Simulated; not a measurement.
# A two-dimensional sheet of SnO₂ of the 1H type: a line through a two-coordinate scan, part 2 of 2

How does the energy of a two-dimensional sheet of SnO₂ of the 1H type (3 atoms in the cell) vary with thickness: height of O2 above O3, all heights scaled alike, at lattice constant a of the sheet (both vectors scaled alike) = 3.008 Å?

DFT PBE+D3(BJ), scalar-relativistic, plane waves, PAW. The steps go on from the part before.

## Step 8: The run at (3.008 Å, 2.631 Å)

input.yaml reads:

```yaml
crystal:
  lattice:
    - [3.008, 0.0, 0.0]
    - [-1.504, 2.6050044146, 0.0]
    - [0.0, 0.0, 32.0]
  atoms:
    - { symbol: Sn, position: [0.0, 0.0, 0.5] }
    - { symbol: O, position: [0.3333333333, 0.6666666667, 0.541109375] }
    - { symbol: O, position: [0.3333333333, 0.6666666667, 0.458890625] }
  periodic: [true, true, false]
basis:
  ecutwfc: 420
kpoints:
  mp_grid: { grid: [12, 12, 1] }
hamiltonian:
  xc: pbe
  pseudopotentials: { kind: paw, paw: { folder: soft_1 } }
  dispersion: d3bj
scf:
  occupations: { method: gaussian, width: 0.02 }
output:
  forces: true
  stress: true
  eigenvalues: true
```

Launch:

```
dft run input.yaml --threads 1 --pin off --max-ram 3072MiB --backend cpu --events-out ev --progress --plain --runs-dir out
```

The program printed:

```text
Warning: RAYON_NUM_THREADS=1 ignored (pool sized by the plan → 1); use --threads N
Engine: dft, aarch64-unknown-linux-gnu
Pseudopotentials: kind: paw
Pseudopotential: Sn, paw, valence charge 14, recommended cutoff 420 eV (normal), <dir>
Pseudopotential: O, paw, valence charge 6, recommended cutoff 420 eV (normal), <dir>
Functional definition: PBE
  parameter kappa = 0.804
  parameter beta = 0.06672455060314922
  exchange = pbe_x(kappa = kappa, mu = beta*pi^2/3)
  correlation = pbe_c(beta = beta)
Crystal: 3 atoms, lattice volume = 250.747 Å³
Basis set: ecut = 420 eV, 4739 PW (Γ), exchange–correlation on 48×48×432 points (8 copies of the dense FFT grid, shifted against one another)
Bands: 17, of which v1, the nominal top of the filled ones, is band 13 counted from 1 (12 counted from 0)
Symmetry: 12 space group operations
Space group: P-6m2 (ITA 187), of the structure as read, at distance tolerance 6.3e-5 Å
k-points: 19 of 144 (time reversal used)
Non-local potential: Sn, projectors of the file, l = 0: 2, l = 1: 2, l = 2: 2, l = 3: 1
Non-local potential: O, projectors of the file, l = 0: 2, l = 1: 2, l = 2: 1
PAW form: soft (Blöchl's): semilocal exchange-correlation on the pseudo side does not see the compensation charge
PAW one-centre angular grid: Sn, 590 points (default); XC on 64 Gauss nodes
PAW one-centre angular grid: O, 110 points (default); XC on 64 Gauss nodes
Initial density: superposition of atomic densities (neutral atoms: chi_scale 0, normalization atom)
Initial wavefunctions: pseudopotential atomic-orbital guess
Functional: x = pbe(κ = 0.804, μ = 0.2195149727645171), c = pbe(β = 0.06672455060314922)
SCF iter   1: F=—  HF=-7160.027692 eV  |F-HF|=—  |Δ(HF+E_count)|=         —  Δρ=5.82e-2  dr2=1.07e1  ethr=3.10e-3  ⟨swp⟩=12.5  Hψ=2864  notcnv=0
preconditioner: auto → Resta (q_TF=auto, 1.870 Å⁻¹)  ε∞=1.4  [insulator: Δε(μ)=2.777 eV  Ē_g=18.706 eV  σ=0.020 eV  W_gap=1.00  n_scr=18 (ndim 8)  ℏωp=12.0 eV  f_vac=0.814  D(μ)=0.00/eV (n_scr^D=0)  ε∞_Penn≈1.4  vacuum switching on, ρ_ref=2.5e-2 e/Å³]
SCF iter   2: F=—  HF=-7158.244541 eV  |F-HF|=—  |Δ(HF+E_count)|=    1.78e0  Δρ=4.31e-2  dr2=3.71e0  ethr=3.10e-3  ⟨swp⟩=6.6  Hψ=1414  notcnv=0  defer=3
SCF iter   3: F=—  HF=-7157.338741 eV  |F-HF|=—  |Δ(HF+E_count)|=   9.06e-1  Δρ=9.62e-3  dr2=1.13e-1  ethr=3.10e-3  ⟨swp⟩=4.9  Hψ=1079  notcnv=0
SCF iter   4: F=—  HF=-7157.326821 eV  |F-HF|=—  |Δ(HF+E_count)|=   1.19e-2  Δρ=1.84e-3  dr2=8.07e-3  ethr=4.36e-4  ⟨swp⟩=3.7  Hψ=951  notcnv=0
SCF iter   5: F=—  HF=-7157.323168 eV  |F-HF|=—  |Δ(HF+E_count)|=   3.65e-3  Δρ=6.66e-4  dr2=8.77e-4  ethr=3.11e-5  ⟨swp⟩=4.5  Hψ=949  notcnv=0
SCF iter   6: F=—  HF=-7157.322877 eV  |F-HF|=—  |Δ(HF+E_count)|=   2.91e-4  Δρ=2.62e-4  dr2=1.07e-4  ethr=3.37e-6  ⟨swp⟩=3.1  Hψ=791  notcnv=0
SCF iter   7: F=—  HF=-7157.322820 eV  |F-HF|=—  |Δ(HF+E_count)|=   5.65e-5  Δρ=6.16e-5  dr2=6.24e-6  ethr=4.10e-7  ⟨swp⟩=3.2  Hψ=708  notcnv=0
SCF iter   8: F=—  HF=-7157.322850 eV  |F-HF|=—  |Δ(HF+E_count)|=   2.95e-5  Δρ=9.00e-6  dr2=1.76e-7  ethr=2.40e-8  ⟨swp⟩=3.5  Hψ=816  notcnv=0
SCF iter   9: F=-7157.322850 eV  HF=-7157.322850 eV  |F-HF|=1.46e-11  |Δ(HF+E_count)|=   7.01e-8  Δρ=1.07e-6  dr2=2.25e-9  ethr=3.85e-10  ⟨swp⟩=13.9  Hψ=2452  notcnv=0
SCF 1 converged in 9 iterations: F = -7157.322850 eV  dr2 = 2.25e-9
SCF converged after 9 iterations
Free energy (F): -7157.322850 eV
Harris-Foulkes:  -7157.322850 eV  (|F-HF|=1.46e-11)
Internal energy: -7157.322850 eV  (E = F + TS)
E sigma→0 (E₀):  -7157.322850 eV
Fermi energy:    -8.304082 eV
--- Per-component energies (eV) ---
  E_band       = -530.412935
  E_kinetic    = 503.538619
  E_local      = -54847.896725  (includes V_loc(G=0)·N_el)
  E_nonlocal   = 249.403705
  E_hartree    = 27119.255635
  E_xc         = -267.846845
  E_vxc        = -261.659178  (∫ρ·V_xc dr)
  E_paw        = -4696.359909  (= ΣΔE_a)
  E_vpaw       = -412.316145  (= ΣTr[D̂ρ^β])
  E_aug_tail   = 0.001695  (compensation charges beyond the density's cutoff)
  E_ewald      = 24782.971587
  E_disp       = -0.390612  (pairwise vdW)
  E_smearing   = -0.000000  (= −TS)
  E_closure    = 0.000000  (closes the sum)
  Σ components = -7157.322850   (vs F -7157.322850, Δ=0.00e0)
--- Forces (eV/Å), atoms counted from 1 ---
  atom   1  Sn     0.00000000    -0.00000000     0.00000000
  atom   2  O     -0.00000000     0.00000000    -1.53758648
  atom   3  O     -0.00000000     0.00000000     1.53758648
  max |Σ_I F_I| component: 7.40e-17 eV/Å
--- 2D stress c σ (N/m, compression-positive) ---
        4.935936       0.000000       0.000000
        0.000000       4.935936       0.000000
        0.000000       0.000000       0.000000
  P = ½ c Tr σ = 4.9359 N/m
--- Band table (eV; the first three rows and the last of 19) ---
  k-point 0: bands = ["-29.4308", "-29.4308", "-29.3017", "-29.0053", "-29.0053", "-27.0990", "-25.5956", "-14.8656", "-9.8349", "-9.6148", "-9.6148", "-9.2398", "-9.2398", "-7.6411", "-2.4947", "-0.3029", "-0.0975"]
  k-point 1: bands = ["-29.4618", "-29.4039", "-29.2727", "-29.0590", "-29.0102", "-27.0066", "-25.4960", "-14.8619", "-10.0333", "-9.8135", "-9.7055", "-9.5012", "-9.2567", "-7.2599", "-2.1392", "-0.1704", "0.0545"]
  k-point 2: bands = ["-29.5378", "-29.3298", "-29.2017", "-29.1935", "-29.0236", "-26.7438", "-25.2329", "-14.8709", "-10.8154", "-10.2588", "-9.9485", "-9.6079", "-9.3018", "-6.5816", "-1.2689 (-1.2689°)", "0.0500", "0.5065"]
  k-point 18: bands = ["-29.5925", "-29.5851", "-29.2325", "-29.1937", "-28.9594", "-25.1417", "-24.0470", "-14.6857", "-13.5192", "-11.8786", "-11.7357", "-10.5911", "-8.9672", "-4.4046", "-4.0857", "0.4430", "2.4012"]
  ° read free of the cell's end (the report's vacuum.weakly_bound_levels)
```

Run time: 11 s. Hardware: 1 thread of Arm Neoverse V1, shared host; peak memory 0.41 GiB.

Read from this run: gap on the mesh 1.33 eV; ionisation potential 8.97 eV; electron affinity 7.64 eV.

## Step 9: Point (3.008 Å, 2.717 Å)

Changes to input.yaml since step 8:

```diff
@@ -7,4 +7,4 @@
     - { symbol: Sn, position: [0.0, 0.0, 0.5] }
-    - { symbol: O, position: [0.3333333333, 0.6666666667, 0.541109375] }
-    - { symbol: O, position: [0.3333333333, 0.6666666667, 0.458890625] }
+    - { symbol: O, position: [0.3333333333, 0.6666666667, 0.542453125] }
+    - { symbol: O, position: [0.3333333333, 0.6666666667, 0.457546875] }
   periodic: [true, true, false]
```

Launch:

```
dft run input.yaml --threads 1 --pin off --max-ram 3072MiB --backend cpu --events-out ev --progress --plain --runs-dir out
```

The program printed:

```text
[... 34 lines left out ...]
SCF 1 converged in 9 iterations: F = -7157.159061 eV  dr2 = 1.28e-9
SCF converged after 9 iterations
Free energy (F): -7157.159061 eV
Harris-Foulkes:  -7157.159061 eV  (|F-HF|=2.25e-10)
Internal energy: -7157.159061 eV  (E = F + TS)
E sigma→0 (E₀):  -7157.159061 eV
Fermi energy:    -8.388550 eV
--- Per-component energies (eV) ---
  E_band       = -530.701094
  E_kinetic    = 501.821882
  E_local      = -54623.991392  (includes V_loc(G=0)·N_el)
  E_nonlocal   = 249.135531
  E_hartree    = 27007.552485
  E_xc         = -267.461176
  E_vxc        = -261.120272  (∫ρ·V_xc dr)
  E_paw        = -4695.835608  (= ΣΔE_a)
  E_vpaw       = -411.656622  (= ΣTr[D̂ρ^β])
  E_aug_tail   = 0.001693  (compensation charges beyond the density's cutoff)
  E_ewald      = 24672.005991
  E_disp       = -0.388467  (pairwise vdW)
  E_smearing   = -0.000000  (= −TS)
  E_closure    = -0.000000  (closes the sum)
  Σ components = -7157.159061   (vs F -7157.159061, Δ=0.00e0)
--- Forces (eV/Å), atoms counted from 1 ---
  atom   1  Sn     0.00000000    -0.00000000     0.00000000
  atom   2  O      0.00000000     0.00000000    -2.25367787
  atom   3  O      0.00000000     0.00000000     2.25367787
  max |Σ_I F_I| component: 4.44e-16 eV/Å
--- 2D stress c σ (N/m, compression-positive) ---
        4.443058       0.000000       0.000000
        0.000000       4.443058       0.000000
        0.000000       0.000000       0.000000
  P = ½ c Tr σ = 4.4431 N/m
--- Band table (eV; the first three rows and the last of 19) ---
  k-point 0: bands = ["-29.5100", "-29.5100", "-29.3626", "-29.0789", "-29.0789", "-26.9366", "-25.5741", "-15.1512", "-10.0092", "-9.5152", "-9.5152", "-9.1895", "-9.1895", "-7.6729", "-2.5916", "-0.2934", "-0.1002"]
  k-point 1: bands = ["-29.5337", "-29.4835", "-29.3383", "-29.1275", "-29.0836", "-26.8484", "-25.4813", "-15.1356", "-9.9816", "-9.9236", "-9.6009", "-9.4555", "-9.2083", "-7.3185", "-2.2381", "-0.1611", "0.0496"]
  k-point 2: bands = ["-29.5973", "-29.4106", "-29.2734", "-29.2502", "-29.0962", "-26.5972", "-25.2347", "-15.1033", "-10.6974", "-10.2513", "-9.8310", "-9.7320", "-9.2587", "-6.7010", "-1.3732 (-1.3732°)", "-0.0141", "0.4578"]
  k-point 18: bands = ["-29.6155", "-29.6065", "-29.3197", "-29.2606", "-29.0390", "-25.0830", "-24.1117", "-14.5228", "-13.3527", "-11.8090", "-11.7607", "-10.5863", "-9.1044", "-4.7496", "-4.4790", "-0.2114", "2.2059"]
  ° read free of the cell's end (the report's vacuum.weakly_bound_levels)
```

It took 10 s on 1 thread of Arm Neoverse V1, shared host; peak memory 0.41 GiB.

From the log: gap on the mesh 1.43 eV; ionisation potential 9.10 eV; electron affinity 7.67 eV.

## Step 10: Changed: symmetry.detect false

Changes to input.yaml since step 9:

```diff
@@ -10,2 +10,3 @@
   periodic: [true, true, false]
+  symmetry: { detect: false }
 basis:
@@ -22,3 +23,3 @@
   forces: true
+  eigenvalues: true
   stress: true
-  eigenvalues: true
```

Launch:

```
dft run input.yaml --threads 1 --pin off --max-ram 3072MiB --backend cpu --events-out ev --progress --plain --runs-dir out
```

The program printed, cut to the lines that bear on the results:

```text
Warning: RAYON_NUM_THREADS=1 ignored (pool sized by the plan → 1); use --threads N
[...]
[... 4 set-up lines as earlier in the session ...]
[...]
Crystal: 3 atoms, lattice volume = 250.747 Å³
Basis set: ecut = 420 eV, 4739 PW (Γ), exchange–correlation on 48×48×432 points (8 copies of the dense FFT grid, shifted against one another)
Bands: 17, of which v1, the nominal top of the filled ones, is band 13 counted from 1 (12 counted from 0)
Symmetry: 1 space group operations
k-points: 74 of 144 (time reversal used)
[...]
SCF iter   1: F=—  HF=-7159.793930 eV  |F-HF|=—  |Δ(HF+E_count)|=         —  Δρ=5.71e-2  dr2=1.08e1  ethr=3.10e-3  ⟨swp⟩=12.8  Hψ=11298  notcnv=0
[...]
SCF iter  10: F=-7157.159061 eV  HF=-7157.159061 eV  |F-HF|=1.52e-9  |Δ(HF+E_count)|=   1.52e-8  Δρ=2.22e-6  dr2=8.84e-9  ethr=3.85e-10  ⟨swp⟩=14.9  Hψ=10037  notcnv=0
[...]
SCF converged after 10 iterations
Free energy (F): -7157.159061 eV
[...]
E sigma→0 (E₀):  -7157.159061 eV
Fermi energy:    -8.388674 eV
[...]
--- Forces (eV/Å), atoms counted from 1 ---
  atom   1  Sn    -0.00000039    -0.00000005    -0.00013587
  atom   2  O      0.00000075    -0.00000098    -2.25364471
  atom   3  O      0.00000094     0.00000009     2.25376678
[...]
--- 2D stress c σ (N/m, compression-positive) ---
        4.442997       0.000001       0.000000
        0.000001       4.442997       0.000000
        0.000000       0.000000       0.000000
  P = ½ c Tr σ = 4.4430 N/m
--- Band table (eV; the first three rows and the last of 74) ---
  k-point 0: bands = ["-29.5101", "-29.5101", "-29.3628", "-29.0791", "-29.0791", "-26.9367", "-25.5742", "-15.1513", "-10.0094", "-9.5153", "-9.5153", "-9.1897", "-9.1897", "-7.6730", "-2.5917", "-0.2934", "-0.1002"]
[...]
  ° read free of the cell's end (the report's vacuum.weakly_bound_levels)
```

It took 42 s on 1 thread of Arm Neoverse V1, shared host; peak memory 0.58 GiB.

```
    run     ending  energy change  gap (eV)  force (eV/Å)  cycles  time
 step 9  converged              0      1.43          2.25       9  10 s
variant  converged   0.0 meV/atom      1.43          2.25      10  42 s
```

The changed use of symmetry doesn't alter the result here (within 0.5 meV/atom). Cost: 10 SCF cycles against 9, 42 s against 10 s.

## Step 11: What came out

This closing draws on all 2 parts.

```
thickness: height of O2 above O3, all heights scaled alike (Å)  step  energy (meV/atom)  slope (meV/atom per Å)  band gap on the k-mesh (eV)
                                                         2.205     3                173                   −1377                         0.15
                                                         2.290     4                 78                    −876                         0.49
                                                         2.375     5                 22                    −448                         0.77
                                                         2.461     6                  0                     −77                         1.00
                                                         2.546     7                  7                     239                         1.19
                                                         2.631     8                 39                     513                         1.33
                                                         2.717     9                 94                     751                         1.43
```

Energies count from the lowest point of the line. Slopes come from the forces (and the stress, where the cell changes), not from differences of energies.

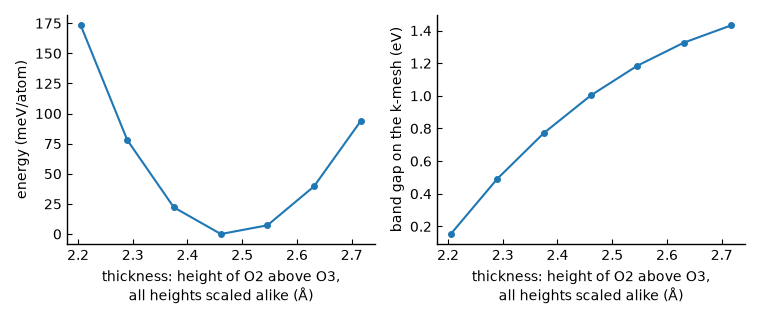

Energy and band gap on the k-mesh along the line.

```
                                                     run       outcome
step 10, run with symmetry.detect false (against step 9)  0.0 meV/atom
```

**Reading.** The lowest point of the line is at 2.461 Å. Energies and slopes round the minimum, fitted together, put the minimum at 2.4806 Å, with a curvature of about 3900 meV/atom per Å². The highest point computed, at 2.205 Å, lies 173 meV/atom above the lowest. This is one cut through a surface in two coordinates; the map's lowest point lies off it. The gap on the mesh closes on part of the grid.

The gaps are Kohn-Sham values of a semilocal functional, not quasiparticle or optical gaps. Such gaps usually fall short of the measured ones. Spin-orbit coupling is left out, though the cell holds Sn; it can move the gap.
